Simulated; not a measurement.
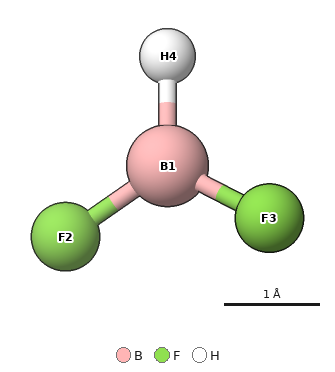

The structure as given in the input (ball-and-stick view, seen at a tilt; atoms are numbered from 1 in the order of the input). Bond lengths as drawn: B–F 1.32 Å and B–H 1.20 Å.

**Molecular dynamics of BHF2 (part 1 of 4)**

BHF2, computed with RKS B3LYP/def2-SVP.

It belongs to a series of runs on one base structure; here: dynamics from the start. Figures and captions count atoms from 1; the log counts them from 0 in places.

### The input
```yaml
crystal:
  periodic: [false, false, false]
  atoms:
    - { symbol: B, position_ang: [-0.005122, 0.0, -0.00296] }
    - { symbol: F, position_ang: [0.017446, 0.0, 1.311987] }
    - { symbol: F, position_ang: [1.144944, 0.0, -0.640884] }
    - { symbol: H, position_ang: [-1.044669, 0.0, -0.603143] }
basis:
  gaussian: { orbitals: def2-SVP }
hamiltonian:
  xc: b3lyp
md:
  timestep: 0.5
  n_steps: 500
  ensemble: nvt_nose_hoover
  temperature: 500.0
  initial_velocities: maxwell_boltzmann
  seed: 347705
  nose_hoover: { tau: 100.0, chain_length: 5 }
```

Hardware: 1 thread of Arm Neoverse N1, 24 GiB of memory available, shared host.

Launch command:
```bash
dft run input.yaml --threads 1 --pin off --max-ram 2048MiB --backend cpu --events-out ev --progress --plain --runs-dir out
```

### The program's output
```
Engine: dft, aarch64-unknown-linux-gnu
Functional definition: B3LYP
  parameter a0 = 0.2
  parameter ax = 0.72
  parameter ac = 0.81
  exchange = (1 - a0 - ax)*slater_x + ax*b88_x + a0*exact_x
  correlation = (1 - ac)*vwn_rpa_c + ac*lyp_c
496 factors; integrals over basis functions are off by at most 4.7e-4 eV
mean field evaluation 1: about -6123.1235 eV, gradient 3.3e1 eV
mean field evaluation 2: about -6121.4552 eV, gradient 4.8e1 eV
mean field evaluation 4: about -6124.6986 eV, gradient 3.4e-1 eV
mean field evaluation 8: about -6124.6991 eV, gradient 3.1e-3 eV
mean field -6124.69909147 eV, -225.0785401416 hartree, gradient 3.3e-5 eV, S^2 0.000000; 0 other end points of the search recorded, 0 dependent functions left out
the calculation of the forces begins
reference -6124.69925061 eV, -225.0785459897 hartree; 12, 12 occupied and 35, 35 virtual orbitals, 496 factors
md step     0: t =     0.00 fs  T =   500.0 K  F+E_penalty+E_count = -6124.69909147 eV  E_kin = 0.129260 eV  conserved = -6124.56983148 eV  (22 SCF iters)
these checks for a lower state are left out or cut short: starts, cluster_reference, orbital_swaps, neighbouring_geometries, increment
496 factors; integrals over basis functions are off by at most 4.7e-4 eV
mean field evaluation 16: about -6124.6974 eV, gradient 2.1e-2 eV
mean field -6124.69738679 eV, -225.0784774954 hartree, gradient 5.3e-5 eV, S^2 0.000000; 0 other end points of the search recorded, 0 dependent functions left out
the calculation of the forces begins
reference -6124.69754583 eV, -225.0784833401 hartree; 12, 12 occupied and 35, 35 virtual orbitals, 496 factors
md step     1: t =     0.50 fs  T =   493.4 K  F+E_penalty+E_count = -6124.69738679 eV  E_kin = 0.127560 eV  conserved = -6124.56982680 eV  (21 SCF iters)
[... from here on the SCF iterations and repeated set-up lines of each step are left out, up to the last step ...]
md step     2: t =     1.00 fs  T =   474.4 K  F+E_penalty+E_count = -6124.69244852 eV  E_kin = 0.122640 eV  conserved = -6124.56980909 eV  (21 SCF iters)
md step     3: t =     1.50 fs  T =   444.0 K  F+E_penalty+E_count = -6124.68456739 eV  E_kin = 0.114788 eV  conserved = -6124.56977987 eV  (22 SCF iters)
md step     4: t =     2.00 fs  T =   404.1 K  F+E_penalty+E_count = -6124.67421795 eV  E_kin = 0.104478 eV  conserved = -6124.56974124 eV  (23 SCF iters)
md step     5: t =     2.50 fs  T =   357.2 K  F+E_penalty+E_count = -6124.66202467 eV  E_kin = 0.092332 eV  conserved = -6124.56969585 eV  (23 SCF iters)
md step     6: t =     3.00 fs  T =   305.9 K  F+E_penalty+E_count = -6124.64871938 eV  E_kin = 0.079079 eV  conserved = -6124.56964666 eV  (23 SCF iters)
md step     7: t =     3.50 fs  T =   253.4 K  F+E_penalty+E_count = -6124.63509312 eV  E_kin = 0.065506 eV  conserved = -6124.56959691 eV  (23 SCF iters)
md step     8: t =     4.00 fs  T =   202.7 K  F+E_penalty+E_count = -6124.62194460 eV  E_kin = 0.052409 eV  conserved = -6124.56954989 eV  (23 SCF iters)
md step     9: t =     4.50 fs  T =   156.8 K  F+E_penalty+E_count = -6124.61002724 eV  E_kin = 0.040538 eV  conserved = -6124.56950884 eV  (23 SCF iters)
md step    10: t =     5.00 fs  T =   118.2 K  F+E_penalty+E_count = -6124.59999751 eV  E_kin = 0.030545 eV  conserved = -6124.56947678 eV  (21 SCF iters)
md step    11: t =     5.50 fs  T =    88.7 K  F+E_penalty+E_count = -6124.59236802 eV  E_kin = 0.022941 eV  conserved = -6124.56945608 eV  (21 SCF iters)
md step    12: t =     6.00 fs  T =    69.8 K  F+E_penalty+E_count = -6124.58747025 eV  E_kin = 0.018056 eV  conserved = -6124.56944821 eV  (21 SCF iters)
md step    13: t =     6.50 fs  T =    62.0 K  F+E_penalty+E_count = -6124.58543132 eV  E_kin = 0.016016 eV  conserved = -6124.56945350 eV  (20 SCF iters)
md step    14: t =     7.00 fs  T =    64.8 K  F+E_penalty+E_count = -6124.58616863 eV  E_kin = 0.016741 eV  conserved = -6124.56947105 eV  (20 SCF iters)
md step    15: t =     7.50 fs  T =    77.2 K  F+E_penalty+E_count = -6124.58940388 eV  E_kin = 0.019955 eV  conserved = -6124.56949880 eV  (20 SCF iters)
md step    16: t =     8.00 fs  T =    97.6 K  F+E_penalty+E_count = -6124.59469527 eV  E_kin = 0.025220 eV  conserved = -6124.56953371 eV  (20 SCF iters)
md step    17: t =     8.50 fs  T =   123.7 K  F+E_penalty+E_count = -6124.60148443 eV  E_kin = 0.031983 eV  conserved = -6124.56957225 eV  (20 SCF iters)
md step    18: t =     9.00 fs  T =   153.3 K  F+E_penalty+E_count = -6124.60915202 eV  E_kin = 0.039629 eV  conserved = -6124.56961075 eV  (23 SCF iters)
md step    19: t =     9.50 fs  T =   183.9 K  F+E_penalty+E_count = -6124.61707579 eV  E_kin = 0.047540 eV  conserved = -6124.56964582 eV  (23 SCF iters)
md step    20: t =    10.00 fs  T =   213.3 K  F+E_penalty+E_count = -6124.62468473 eV  E_kin = 0.055148 eV  conserved = -6124.56967466 eV  (21 SCF iters)
md step    21: t =    10.50 fs  T =   239.7 K  F+E_penalty+E_count = -6124.63150393 eV  E_kin = 0.061979 eV  conserved = -6124.56969532 eV  (23 SCF iters)
md step    22: t =    11.00 fs  T =   261.8 K  F+E_penalty+E_count = -6124.63718633 eV  E_kin = 0.067689 eV  conserved = -6124.56970682 eV  (23 SCF iters)
md step    23: t =    11.50 fs  T =   278.8 K  F+E_penalty+E_count = -6124.64152937 eV  E_kin = 0.072073 eV  conserved = -6124.56970916 eV  (23 SCF iters)
md step    24: t =    12.00 fs  T =   290.4 K  F+E_penalty+E_count = -6124.64447623 eV  E_kin = 0.075073 eV  conserved = -6124.56970319 eV  (23 SCF iters)
md step    25: t =    12.50 fs  T =   296.9 K  F+E_penalty+E_count = -6124.64610309 eV  E_kin = 0.076762 eV  conserved = -6124.56969048 eV  (23 SCF iters)
md step    26: t =    13.00 fs  T =   299.1 K  F+E_penalty+E_count = -6124.64659498 eV  E_kin = 0.077324 eV  conserved = -6124.56967308 eV  (22 SCF iters)
md step    27: t =    13.50 fs  T =   297.9 K  F+E_penalty+E_count = -6124.64621415 eV  E_kin = 0.077018 eV  conserved = -6124.56965322 eV  (22 SCF iters)
md step    28: t =    14.00 fs  T =   294.5 K  F+E_penalty+E_count = -6124.64526496 eV  E_kin = 0.076144 eV  conserved = -6124.56963308 eV  (22 SCF iters)
md step    29: t =    14.50 fs  T =   290.2 K  F+E_penalty+E_count = -6124.64405953 eV  E_kin = 0.075013 eV  conserved = -6124.56961457 eV  (23 SCF iters)
md step    30: t =    15.00 fs  T =   285.9 K  F+E_penalty+E_count = -6124.64288734 eV  E_kin = 0.073914 eV  conserved = -6124.56959919 eV  (23 SCF iters)
md step    31: t =    15.50 fs  T =   282.7 K  F+E_penalty+E_count = -6124.64199119 eV  E_kin = 0.073087 eV  conserved = -6124.56958780 eV  (23 SCF iters)
md step    32: t =    16.00 fs  T =   281.3 K  F+E_penalty+E_count = -6124.64155129 eV  E_kin = 0.072712 eV  conserved = -6124.56958128 eV  (23 SCF iters)
md step    33: t =    16.50 fs  T =   282.0 K  F+E_penalty+E_count = -6124.64167493 eV  E_kin = 0.072898 eV  conserved = -6124.56957962 eV  (22 SCF iters)
md step    34: t =    17.00 fs  T =   285.0 K  F+E_penalty+E_count = -6124.64239433 eV  E_kin = 0.073677 eV  conserved = -6124.56958260 eV  (22 SCF iters)
md step    35: t =    17.50 fs  T =   290.2 K  F+E_penalty+E_count = -6124.64366880 eV  E_kin = 0.075010 eV  conserved = -6124.56958978 eV  (22 SCF iters)
md step    36: t =    18.00 fs  T =   297.0 K  F+E_penalty+E_count = -6124.64539122 eV  E_kin = 0.076790 eV  conserved = -6124.56960049 eV  (22 SCF iters)
md step    37: t =    18.50 fs  T =   305.0 K  F+E_penalty+E_count = -6124.64739768 eV  E_kin = 0.078855 eV  conserved = -6124.56961391 eV  (22 SCF iters)
md step    38: t =    19.00 fs  T =   313.3 K  F+E_penalty+E_count = -6124.64947975 eV  E_kin = 0.080997 eV  conserved = -6124.56962911 eV  (22 SCF iters)
md step    39: t =    19.50 fs  T =   321.0 K  F+E_penalty+E_count = -6124.65139898 eV  E_kin = 0.082979 eV  conserved = -6124.56964503 eV  (21 SCF iters)
md step    40: t =    20.00 fs  T =   327.1 K  F+E_penalty+E_count = -6124.65290314 eV  E_kin = 0.084549 eV  conserved = -6124.56966075 eV  (22 SCF iters)
md step    41: t =    20.50 fs  T =   330.6 K  F+E_penalty+E_count = -6124.65374299 eV  E_kin = 0.085460 eV  conserved = -6124.56967481 eV  (22 SCF iters)
md step    42: t =    21.00 fs  T =   330.7 K  F+E_penalty+E_count = -6124.65369121 eV  E_kin = 0.085483 eV  conserved = -6124.56968630 eV  (22 SCF iters)
md step    43: t =    21.50 fs  T =   326.6 K  F+E_penalty+E_count = -6124.65255957 eV  E_kin = 0.084432 eV  conserved = -6124.56969420 eV  (22 SCF iters)
md step    44: t =    22.00 fs  T =   317.9 K  F+E_penalty+E_count = -6124.65021597 eV  E_kin = 0.082172 eV  conserved = -6124.56969764 eV  (22 SCF iters)
md step    45: t =    22.50 fs  T =   304.2 K  F+E_penalty+E_count = -6124.64659948 eV  E_kin = 0.078644 eV  conserved = -6124.56969591 eV  (22 SCF iters)
md step    46: t =    23.00 fs  T =   285.7 K  F+E_penalty+E_count = -6124.64173242 eV  E_kin = 0.073867 eV  conserved = -6124.56968854 eV  (22 SCF iters)
md step    47: t =    23.50 fs  T =   262.9 K  F+E_penalty+E_count = -6124.63572868 eV  E_kin = 0.067956 eV  conserved = -6124.56967539 eV  (22 SCF iters)
md step    48: t =    24.00 fs  T =   236.4 K  F+E_penalty+E_count = -6124.62879675 eV  E_kin = 0.061116 eV  conserved = -6124.56965664 eV  (22 SCF iters)
md step    49: t =    24.50 fs  T =   207.5 K  F+E_penalty+E_count = -6124.62123664 eV  E_kin = 0.053647 eV  conserved = -6124.56963296 eV  (22 SCF iters)
md step    50: t =    25.00 fs  T =   177.7 K  F+E_penalty+E_count = -6124.61342942 eV  E_kin = 0.045927 eV  conserved = -6124.56960544 eV  (23 SCF iters)
md step    51: t =    25.50 fs  T =   148.5 K  F+E_penalty+E_count = -6124.60581896 eV  E_kin = 0.038398 eV  conserved = -6124.56957568 eV  (23 SCF iters)
md step    52: t =    26.00 fs  T =   122.0 K  F+E_penalty+E_count = -6124.59888601 eV  E_kin = 0.031539 eV  conserved = -6124.56954566 eV  (21 SCF iters)
md step    53: t =    26.50 fs  T =    99.9 K  F+E_penalty+E_count = -6124.59311564 eV  E_kin = 0.025834 eV  conserved = -6124.56951764 eV  (20 SCF iters)
md step    54: t =    27.00 fs  T =    84.1 K  F+E_penalty+E_count = -6124.58896029 eV  E_kin = 0.021735 eV  conserved = -6124.56949400 eV  (20 SCF iters)
md step    55: t =    27.50 fs  T =    75.9 K  F+E_penalty+E_count = -6124.58680154 eV  E_kin = 0.019622 eV  conserved = -6124.56947697 eV  (20 SCF iters)
md step    56: t =    28.00 fs  T =    76.5 K  F+E_penalty+E_count = -6124.58691432 eV  E_kin = 0.019771 eV  conserved = -6124.56946843 eV  (20 SCF iters)
md step    57: t =    28.50 fs  T =    86.4 K  F+E_penalty+E_count = -6124.58943735 eV  E_kin = 0.022325 eV  conserved = -6124.56946964 eV  (20 SCF iters)
md step    58: t =    29.00 fs  T =   105.5 K  F+E_penalty+E_count = -6124.59435348 eV  E_kin = 0.027267 eV  conserved = -6124.56948113 eV  (20 SCF iters)
md step    59: t =    29.50 fs  T =   133.2 K  F+E_penalty+E_count = -6124.60148206 eV  E_kin = 0.034422 eV  conserved = -6124.56950258 eV  (21 SCF iters)
md step    60: t =    30.00 fs  T =   168.1 K  F+E_penalty+E_count = -6124.61048495 eV  E_kin = 0.043458 eV  conserved = -6124.56953281 eV  (21 SCF iters)
md step    61: t =    30.50 fs  T =   208.5 K  F+E_penalty+E_count = -6124.62088578 eV  E_kin = 0.053901 eV  conserved = -6124.56956988 eV  (23 SCF iters)
md step    62: t =    31.00 fs  T =   252.1 K  F+E_penalty+E_count = -6124.63210114 eV  E_kin = 0.065175 eV  conserved = -6124.56961124 eV  (23 SCF iters)
md step    63: t =    31.50 fs  T =   296.4 K  F+E_penalty+E_count = -6124.64348113 eV  E_kin = 0.076633 eV  conserved = -6124.56965395 eV  (23 SCF iters)
md step    64: t =    32.00 fs  T =   338.9 K  F+E_penalty+E_count = -6124.65435593 eV  E_kin = 0.087608 eV  conserved = -6124.56969487 eV  (23 SCF iters)
md step    65: t =    32.50 fs  T =   377.0 K  F+E_penalty+E_count = -6124.66408454 eV  E_kin = 0.097462 eV  conserved = -6124.56973101 eV  (22 SCF iters)
md step    66: t =    33.00 fs  T =   408.6 K  F+E_penalty+E_count = -6124.67210143 eV  E_kin = 0.105629 eV  conserved = -6124.56975971 eV  (22 SCF iters)
md step    67: t =    33.50 fs  T =   431.9 K  F+E_penalty+E_count = -6124.67795742 eV  E_kin = 0.111658 eV  conserved = -6124.56977894 eV  (22 SCF iters)
md step    68: t =    34.00 fs  T =   445.8 K  F+E_penalty+E_count = -6124.68135099 eV  E_kin = 0.115245 eV  conserved = -6124.56978741 eV  (22 SCF iters)
md step    69: t =    34.50 fs  T =   449.7 K  F+E_penalty+E_count = -6124.68214762 eV  E_kin = 0.116251 eV  conserved = -6124.56978474 eV  (22 SCF iters)
md step    70: t =    35.00 fs  T =   443.7 K  F+E_penalty+E_count = -6124.68038546 eV  E_kin = 0.114709 eV  conserved = -6124.56977143 eV  (22 SCF iters)
md step    71: t =    35.50 fs  T =   428.7 K  F+E_penalty+E_count = -6124.67626723 eV  E_kin = 0.110817 eV  conserved = -6124.56974884 eV  (22 SCF iters)
md step    72: t =    36.00 fs  T =   405.8 K  F+E_penalty+E_count = -6124.67013941 eV  E_kin = 0.104915 eV  conserved = -6124.56971897 eV  (22 SCF iters)
md step    73: t =    36.50 fs  T =   377.0 K  F+E_penalty+E_count = -6124.66246123 eV  E_kin = 0.097457 eV  conserved = -6124.56968429 eV  (22 SCF iters)
md step    74: t =    37.00 fs  T =   344.2 K  F+E_penalty+E_count = -6124.65376678 eV  E_kin = 0.088971 eV  conserved = -6124.56964747 eV  (22 SCF iters)
md step    75: t =    37.50 fs  T =   309.5 K  F+E_penalty+E_count = -6124.64462406 eV  E_kin = 0.080022 eV  conserved = -6124.56961114 eV  (22 SCF iters)
md step    76: t =    38.00 fs  T =   275.3 K  F+E_penalty+E_count = -6124.63559465 eV  E_kin = 0.071168 eV  conserved = -6124.56957766 eV  (23 SCF iters)
md step    77: t =    38.50 fs  T =   243.4 K  F+E_penalty+E_count = -6124.62719685 eV  E_kin = 0.062927 eV  conserved = -6124.56954904 eV  (23 SCF iters)
md step    78: t =    39.00 fs  T =   215.6 K  F+E_penalty+E_count = -6124.61987438 eV  E_kin = 0.055742 eV  conserved = -6124.56952687 eV  (21 SCF iters)
md step    79: t =    39.50 fs  T =   193.2 K  F+E_penalty+E_count = -6124.61397123 eV  E_kin = 0.049958 eV  conserved = -6124.56951229 eV  (23 SCF iters)
md step    80: t =    40.00 fs  T =   177.2 K  F+E_penalty+E_count = -6124.60971298 eV  E_kin = 0.045802 eV  conserved = -6124.56950601 eV  (23 SCF iters)
md step    81: t =    40.50 fs  T =   167.8 K  F+E_penalty+E_count = -6124.60719468 eV  E_kin = 0.043372 eV  conserved = -6124.56950829 eV  (23 SCF iters)
md step    82: t =    41.00 fs  T =   164.9 K  F+E_penalty+E_count = -6124.60637604 eV  E_kin = 0.042632 eV  conserved = -6124.56951882 eV  (23 SCF iters)
md step    83: t =    41.50 fs  T =   167.9 K  F+E_penalty+E_count = -6124.60708555 eV  E_kin = 0.043415 eV  conserved = -6124.56953665 eV  (23 SCF iters)
md step    84: t =    42.00 fs  T =   175.8 K  F+E_penalty+E_count = -6124.60903521 eV  E_kin = 0.045437 eV  conserved = -6124.56956008 eV  (22 SCF iters)
md step    85: t =    42.50 fs  T =   186.9 K  F+E_penalty+E_count = -6124.61184706 eV  E_kin = 0.048325 eV  conserved = -6124.56958673 eV  (22 SCF iters)
md step    86: t =    43.00 fs  T =   199.8 K  F+E_penalty+E_count = -6124.61509081 eV  E_kin = 0.051653 eV  conserved = -6124.56961375 eV  (22 SCF iters)
md step    87: t =    43.50 fs  T =   212.7 K  F+E_penalty+E_count = -6124.61832920 eV  E_kin = 0.054988 eV  conserved = -6124.56963815 eV  (22 SCF iters)
md step    88: t =    44.00 fs  T =   224.1 K  F+E_penalty+E_count = -6124.62116550 eV  E_kin = 0.057935 eV  conserved = -6124.56965727 eV  (21 SCF iters)
md step    89: t =    44.50 fs  T =   232.8 K  F+E_penalty+E_count = -6124.62328643 eV  E_kin = 0.060181 eV  conserved = -6124.56966913 eV  (22 SCF iters)
md step    90: t =    45.00 fs  T =   238.0 K  F+E_penalty+E_count = -6124.62449409 eV  E_kin = 0.061529 eV  conserved = -6124.56967271 eV  (22 SCF iters)
md step    91: t =    45.50 fs  T =   239.5 K  F+E_penalty+E_count = -6124.62472256 eV  E_kin = 0.061909 eV  conserved = -6124.56966808 eV  (22 SCF iters)
md step    92: t =    46.00 fs  T =   237.4 K  F+E_penalty+E_count = -6124.62403747 eV  E_kin = 0.061385 eV  conserved = -6124.56965628 eV  (22 SCF iters)
md step    93: t =    46.50 fs  T =   232.6 K  F+E_penalty+E_count = -6124.62262000 eV  E_kin = 0.060134 eV  conserved = -6124.56963906 eV  (23 SCF iters)
md step    94: t =    47.00 fs  T =   226.0 K  F+E_penalty+E_count = -6124.62073880 eV  E_kin = 0.058421 eV  conserved = -6124.56961864 eV  (22 SCF iters)
md step    95: t =    47.50 fs  T =   218.8 K  F+E_penalty+E_count = -6124.61871467 eV  E_kin = 0.056563 eV  conserved = -6124.56959733 eV  (22 SCF iters)
md step    96: t =    48.00 fs  T =   212.3 K  F+E_penalty+E_count = -6124.61688342 eV  E_kin = 0.054894 eV  conserved = -6124.56957726 eV  (22 SCF iters)
md step    97: t =    48.50 fs  T =   207.8 K  F+E_penalty+E_count = -6124.61556141 eV  E_kin = 0.053730 eV  conserved = -6124.56956015 eV  (21 SCF iters)
md step    98: t =    49.00 fs  T =   206.3 K  F+E_penalty+E_count = -6124.61501778 eV  E_kin = 0.053340 eV  conserved = -6124.56954713 eV  (23 SCF iters)
md step    99: t =    49.50 fs  T =   208.6 K  F+E_penalty+E_count = -6124.61545563 eV  E_kin = 0.053928 eV  conserved = -6124.56953876 eV  (23 SCF iters)
md step   100: t =    50.00 fs  T =   215.2 K  F+E_penalty+E_count = -6124.61700297 eV  E_kin = 0.055627 eV  conserved = -6124.56953503 eV  (22 SCF iters)
md step   101: t =    50.50 fs  T =   226.3 K  F+E_penalty+E_count = -6124.61971246 eV  E_kin = 0.058492 eV  conserved = -6124.56953557 eV  (22 SCF iters)
md step   102: t =    51.00 fs  T =   241.8 K  F+E_penalty+E_count = -6124.62356712 eV  E_kin = 0.062509 eV  conserved = -6124.56953987 eV  (22 SCF iters)
md step   103: t =    51.50 fs  T =   261.5 K  F+E_penalty+E_count = -6124.62848811 eV  E_kin = 0.067604 eV  conserved = -6124.56954761 eV  (21 SCF iters)
md step   104: t =    52.00 fs  T =   284.9 K  F+E_penalty+E_count = -6124.63433994 eV  E_kin = 0.073644 eV  conserved = -6124.56955887 eV  (22 SCF iters)
md step   105: t =    52.50 fs  T =   311.2 K  F+E_penalty+E_count = -6124.64092988 eV  E_kin = 0.080439 eV  conserved = -6124.56957415 eV  (22 SCF iters)
md step   106: t =    53.00 fs  T =   339.4 K  F+E_penalty+E_count = -6124.64800091 eV  E_kin = 0.087732 eV  conserved = -6124.56959423 eV  (22 SCF iters)
md step   107: t =    53.50 fs  T =   368.2 K  F+E_penalty+E_count = -6124.65522127 eV  E_kin = 0.095193 eV  conserved = -6124.56961964 eV  (22 SCF iters)
md step   108: t =    54.00 fs  T =   396.1 K  F+E_penalty+E_count = -6124.66217742 eV  E_kin = 0.102407 eV  conserved = -6124.56965020 eV  (22 SCF iters)
md step   109: t =    54.50 fs  T =   421.2 K  F+E_penalty+E_count = -6124.66837911 eV  E_kin = 0.108885 eV  conserved = -6124.56968443 eV  (22 SCF iters)
md step   110: t =    55.00 fs  T =   441.3 K  F+E_penalty+E_count = -6124.67328360 eV  E_kin = 0.114084 eV  conserved = -6124.56971944 eV  (22 SCF iters)
md step   111: t =    55.50 fs  T =   454.3 K  F+E_penalty+E_count = -6124.67634165 eV  E_kin = 0.117455 eV  conserved = -6124.56975116 eV  (22 SCF iters)
md step   112: t =    56.00 fs  T =   458.4 K  F+E_penalty+E_count = -6124.67706108 eV  E_kin = 0.118502 eV  conserved = -6124.56977503 eV  (22 SCF iters)
md step   113: t =    56.50 fs  T =   452.0 K  F+E_penalty+E_count = -6124.67507754 eV  E_kin = 0.116859 eV  conserved = -6124.56978688 eV  (22 SCF iters)
md step   114: t =    57.00 fs  T =   434.6 K  F+E_penalty+E_count = -6124.67021872 eV  E_kin = 0.112348 eV  conserved = -6124.56978380 eV  (22 SCF iters)
md step   115: t =    57.50 fs  T =   406.3 K  F+E_penalty+E_count = -6124.66254877 eV  E_kin = 0.105026 eV  conserved = -6124.56976475 eV  (22 SCF iters)
md step   116: t =    58.00 fs  T =   368.2 K  F+E_penalty+E_count = -6124.65238375 eV  E_kin = 0.095199 eV  conserved = -6124.56973076 eV  (22 SCF iters)
md step   117: t =    58.50 fs  T =   322.6 K  F+E_penalty+E_count = -6124.64027429 eV  E_kin = 0.083409 eV  conserved = -6124.56968480 eV  (21 SCF iters)
md step   118: t =    59.00 fs  T =   272.3 K  F+E_penalty+E_count = -6124.62695824 eV  E_kin = 0.070384 eV  conserved = -6124.56963133 eV  (23 SCF iters)
md step   119: t =    59.50 fs  T =   220.4 K  F+E_penalty+E_count = -6124.61328999 eV  E_kin = 0.056970 eV  conserved = -6124.56957563 eV  (23 SCF iters)
md step   120: t =    60.00 fs  T =   170.4 K  F+E_penalty+E_count = -6124.60015693 eV  E_kin = 0.044048 eV  conserved = -6124.56952312 eV  (23 SCF iters)
md step   121: t =    60.50 fs  T =   125.5 K  F+E_penalty+E_count = -6124.58839422 eV  E_kin = 0.032452 eV  conserved = -6124.56947861 eV  (23 SCF iters)
md step   122: t =    61.00 fs  T =    88.5 K  F+E_penalty+E_count = -6124.57870939 eV  E_kin = 0.022890 eV  conserved = -6124.56944567 eV  (20 SCF iters)
md step   123: t =    61.50 fs  T =    61.5 K  F+E_penalty+E_count = -6124.57162684 eV  E_kin = 0.015891 eV  conserved = -6124.56942617 eV  (20 SCF iters)
md step   124: t =    62.00 fs  T =    45.6 K  F+E_penalty+E_count = -6124.56745930 eV  E_kin = 0.011776 eV  conserved = -6124.56942005 eV  (20 SCF iters)
```

The B3LYP/def2-SVP dynamics run behind this (4 atoms in its input) took 9.3 min of wall time on one thread of Arm Neoverse N1. The machine was shared, so the time is rough. The program was a development build.
